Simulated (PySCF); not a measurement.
## Run report: C$_{4}$H$_{13}$BSi$_{2}$, NMR shielding calculation

System: C$_{4}$H$_{13}$BSi$_{2}$, SMILES C[C@@H]1CBC[SiH2][SiH2]1.
Method: GIAO WP04/pcSseg-1 NMR shielding, non-relativistic, IEF-PCM acetonitrile (PySCF 2.14.0).

The geometry comes from this level: GFN2-xTB. Figures and captions count atoms from 1; the log counts them from 0 in places.

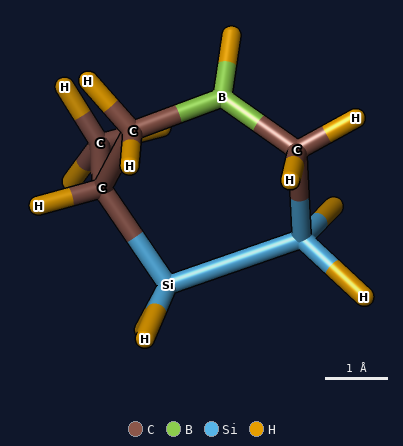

Fig. 1: The structure (stick view, seen at a tilt). Bond lengths as drawn: B–C 1.55 to 1.59 Å, B–H 1.18 Å, C–C 1.53 to 1.55 Å, C–H 1.09 to 1.10 Å, C–Si 1.92 to 1.93 Å, H–Si 1.47 Å and Si–Si 2.31 Å.

## Input
```
{"job": {"xc": "WP04", "basis": "pcSseg-1", "solvent": "acetonitrile", "kind": "nmr", "pop": false}, "charge": 0, "multiplicity": 1}
C     -1.900856    -0.645334    -0.727258
C     -1.307232     0.008746     0.517381
C     -0.679310     1.381350     0.172220
B      0.485242     1.254454    -0.900361
C      1.919458     0.900432    -0.430465
Si     1.878338    -0.967423     0.045046
Si    -0.023438    -1.146363     1.351423
H     -2.596467     0.030185    -1.224758
H     -2.440531    -1.553402    -0.462612
H     -1.120370    -0.905695    -1.440457
H     -2.133877     0.192463     1.214922
H     -0.318369     1.818273     1.108783
H     -1.483807     2.032751    -0.184539
H      0.241676     1.343785    -2.046563
H      2.702398     1.068482    -1.168093
H      2.211881     1.417890     0.483796
H      3.164379    -1.279600     0.689633
H      1.859376    -1.769404    -1.190425
H     -0.618108    -2.488149     1.450320
H      0.154469    -0.682761     2.738969
```

The first line tells a small driver script what to run in PySCF; the rest is the geometry in Å.

Hardware: 1 CPU thread, shared host.

Command:
```bash
OMP_NUM_THREADS=1 python <driver script> task.json out
```

## Log
```
coarse grid: 16744 points
cycle   1  E = -775.4356295512  dE =  2.659e-01  |g| = 7.688e-01  |ddm| = 4.030e+00
cycle   2  E = -775.3056080549  dE =  1.300e-01  |g| = 1.005e+00  |ddm| = 1.572e+00
cycle   3  E = -775.5862334068  dE = -2.806e-01  |g| = 1.033e-01  |ddm| = 1.030e+00
cycle   4  E = -775.5884497099  dE = -2.216e-03  |g| = 4.304e-02  |ddm| = 1.271e-01
cycle   5  E = -775.5888815308  dE = -4.318e-04  |g| = 1.018e-02  |ddm| = 3.879e-02
cycle   6  E = -775.5889050713  dE = -2.354e-05  |g| = 2.379e-03  |ddm| = 1.057e-02
cycle   7  E = -775.5889066081  dE = -1.537e-06  |g| = 5.613e-04  |ddm| = 2.894e-03
final grid: 149728 points
cycle   8  E = -775.6423547780  dE = -6.764e-05  |g| = 9.639e-03  |ddm| = 3.765e-02
cycle   9  E = -775.6423332648  dE =  2.151e-05  |g| = 1.313e-02  |ddm| = 1.959e-02
cycle  10  E = -775.6423788515  dE = -4.559e-05  |g| = 9.461e-04  |ddm| = 1.172e-02
cycle  11  E = -775.6423790304  dE = -1.789e-07  |g| = 3.520e-04  |ddm| = 1.032e-03
cycle  12  E = -775.6423790594  dE = -2.899e-08  |g| = 6.736e-05  |ddm| = 2.923e-04
cycle  13  E = -775.6423790604  dE = -9.393e-10  |g| = 1.804e-05  |ddm| = 8.056e-05
```

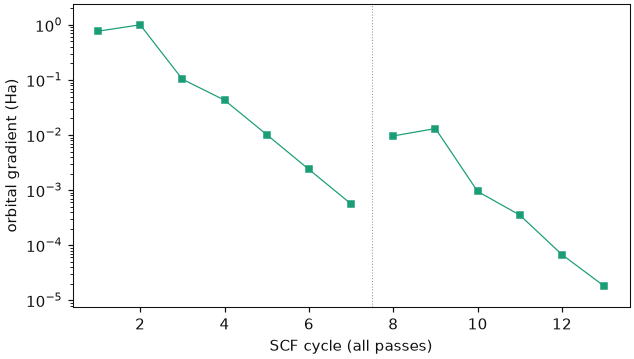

Fig. 2: Convergence of the self-consistent field: orbital gradient against the SCF cycle. The dotted line marks the change from a coarse to the final integration grid. The first 7 cycles use a coarse grid, the final grid takes over at cycle 8, and the field converges after 13 cycles in all.

```
converged SCF energy = -775.6423790604

GIAO shielding tensors (ppm)
atom      isotropic    diamagn.    paramagn.     s11        s22        s33       span
  0 C      151.265     250.443     -99.178    136.606    148.210    168.979     32.373
  1 C      146.661     254.095    -107.434    136.148    144.717    159.116     22.968
  2 C      143.452     253.691    -110.238    125.855    142.094    162.408     36.553
  3 B       12.343     194.159    -181.816    -63.431    -17.831    118.291    181.722
  4 C      155.275     259.440    -104.165    126.462    162.101    177.261     50.799
  5 Si     393.526     883.398    -489.872    354.772    382.291    443.515     88.743
  6 Si     396.112     884.479    -488.366    368.283    381.617    438.438     70.155
  7 H       30.515      30.783      -0.268     26.791     28.223     36.533      9.742
  8 H       30.790      30.398       0.393     26.369     28.746     37.256     10.887
  9 H       31.335      33.984      -2.649     27.600     31.040     35.363      7.763
 10 H       30.016      31.895      -1.879     26.999     27.491     35.558      8.558
 11 H       30.601      33.986      -3.385     26.866     29.339     35.599      8.733
 12 H       30.178      32.114      -1.936     26.957     28.028     35.549      8.591
 13 H       25.149      32.843      -7.694     19.406     27.041     29.000      9.594
 14 H       30.242      29.980       0.262     27.012     27.192     36.521      9.509
 15 H       30.709      32.865      -2.156     26.978     29.032     36.118      9.140
 16 H       28.298      29.450      -1.152     25.039     26.070     33.785      8.746
 17 H       28.503      31.097      -2.594     25.940     26.187     33.383      7.443
 18 H       29.034      31.183      -2.149     25.731     27.042     34.329      8.598
 19 H       28.653      31.516      -2.863     25.717     26.374     33.870      8.153
```

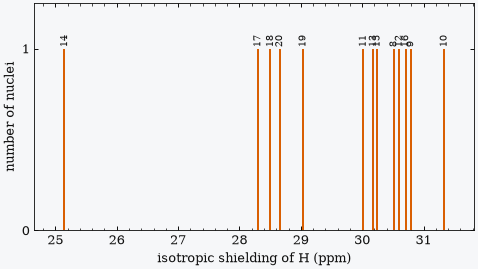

Fig. 3: Isotropic shieldings of the hydrogen nuclei in this fixed geometry, labelled by atom number; shielding grows to the right, so chemical shift grows to the left. The least shielded is H14 (25.1 ppm), the most shielded H10 (31.3 ppm).

## Summary

| quantity | value |
| --- | --- |
| outcome | converged |
| total energy | −775.642379 hartree |
| HOMO | −8.76 eV |
| LUMO | −2.69 eV |
| dipole moment | 0.44 D |
| isotropic shielding, C | 143.5 to 155.3 ppm |
| isotropic shielding, B | 12.3 ppm |
| isotropic shielding, Si | 393.5 to 396.1 ppm |
| isotropic shielding, H | 25.1 to 31.3 ppm |
| wall time | 30 s |
| peak memory | 1.1 GiB |

Hardware: one thread of Arm Neoverse V2. The machine was shared with other jobs.
